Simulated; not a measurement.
**C₃H₇NOSi (SMILES C=C1O[SiH2]C1N): density, localisation and related maps**

```yaml
atoms:
  - { symbol: C, position_ang: [0.0948, -2.0120, -0.1549] }
  - { symbol: C, position_ang: [0.4076, -0.7149, -0.3299] }
  - { symbol: O, position_ang: [1.7035, -0.2069, -0.4766] }
  - { symbol: Si, position_ang: [1.2101, 1.4149, -0.0659] }
  - { symbol: C, position_ang: [-0.4898, 0.5438, -0.2911] }
  - { symbol: N, position_ang: [-1.5961, 0.6581, 0.6337] }
  - { symbol: H, position_ang: [0.8709, -2.7897, -0.1220] }
  - { symbol: H, position_ang: [-0.9606, -2.3018, -0.0516] }
  - { symbol: H, position_ang: [1.5940, 1.7959, 1.3370] }
  - { symbol: H, position_ang: [1.7184, 2.4406, -1.0384] }
  - { symbol: H, position_ang: [-0.8462, 0.7669, -1.3228] }
  - { symbol: H, position_ang: [-2.3742, 0.0544, 0.3366] }
  - { symbol: H, position_ang: [-1.3120, 0.3160, 1.5608] }
```

Method: RKS revPBE-D4/def2-SVP.

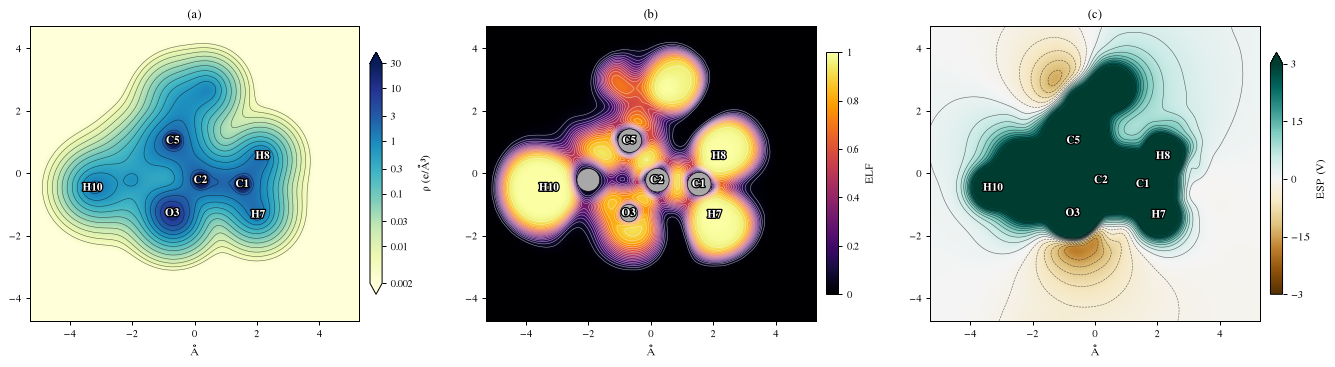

Figure 1. (a) total electron density; (b) electron localisation function; (c) electrostatic potential on the plane of atoms C1, C2 and C5. Grey discs cover the atomic cores in the ELF map.

Describe what can be read from this map.

Answer. The plane passes through C, O and H nuclei.
C–C (1.35 Å): ρ at the midpoint is about 2.2 e/Å³; the ELF peaks at about 0.90 between the atoms: localised, covalent bonding.
C–O (1.40 Å): the density is about 2.1 e/Å³ at the midpoint, with its minimum of 1.8 e/Å³ about 0.5 Å from C; the ELF peaks at about 0.85 between the atoms, as expected for a shared but strongly polarised pair.
C–C (1.55 Å): ρ is about 1.6 e/Å³ halfway; the ELF peaks at about 0.95 between the atoms; a covalent bond.
The ELF also peaks beside O3, away from the bonds: lone-pair regions.
In this plane, outside the dense part of the molecule, the potential is most negative (−1.9 V) near O3.

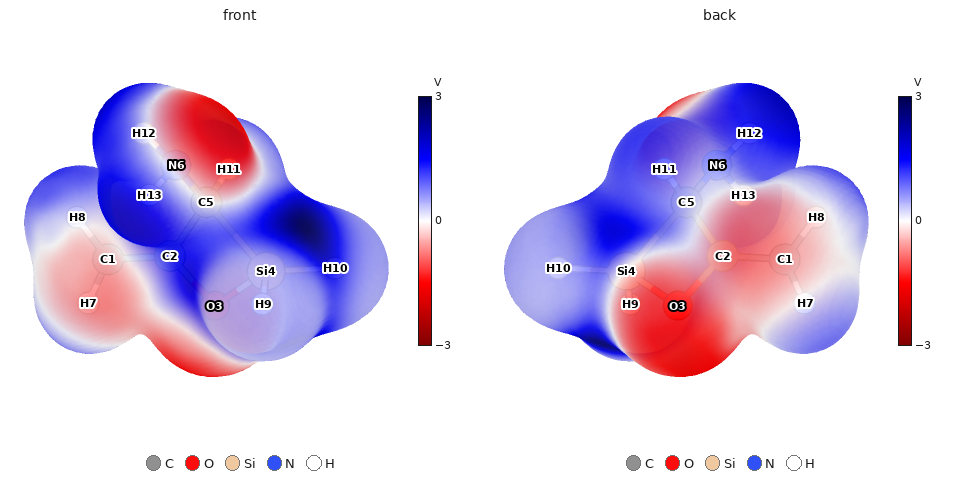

Figure 2. The molecular electrostatic potential painted on the density surface at 0.004 e/bohr³, seen from the front and from behind; the colour scale runs from red (negative) to blue (positive).

Describe the electrostatic potential map.

Answer. The most negative region (about −1.8 V) lies over N6, the most positive (about +2.7 V) over Si4. N6 is a likely acceptor of a hydrogen bond.

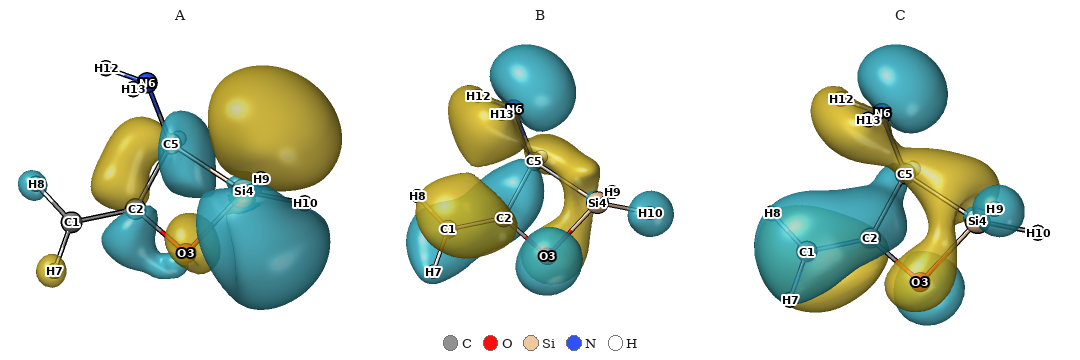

Figure 3. Three frontier orbitals at ±0.08 Å⁻³ᐟ² (yellow and cyan are the two phases), in no order.

Order the three orbitals by energy and name them.

Answer. B is the HOMO−1 (−5.55 eV). It lies mainly on N6 (about 35 %), C1 (about 15 %), O3 (about 15 %), C2 (about 15 %) and C5 (about 5 %). C is the HOMO (−5.13 eV). It lies mainly on C1 (about 30 %), N6 (about 25 %), C2 (about 15 %) and O3 (about 10 %). A is the LUMO (−0.90 eV). Its weight (Hirshfeld) is mainly on Si4 (about 60 %), C5 (about 10 %), O3 (about 10 %), H10 (about 5 %) and H9 (about 5 %).

What is the HOMO–LUMO gap?

Answer. 4.23 eV between the orbital energies.

The revPBE-D4/def2-SVP relaxation behind this (13 atoms in its input) took 34 s (wall time) on 2 threads of Arm Neoverse V2, with a peak memory of 0.17 GiB. Launch command: `dft run input.yaml --threads 2 --pin off --max-ram 3072MiB --backend cpu --events-out ev --progress --plain --runs-dir out`. The host was shared, so the time is rough. The program was a development build.
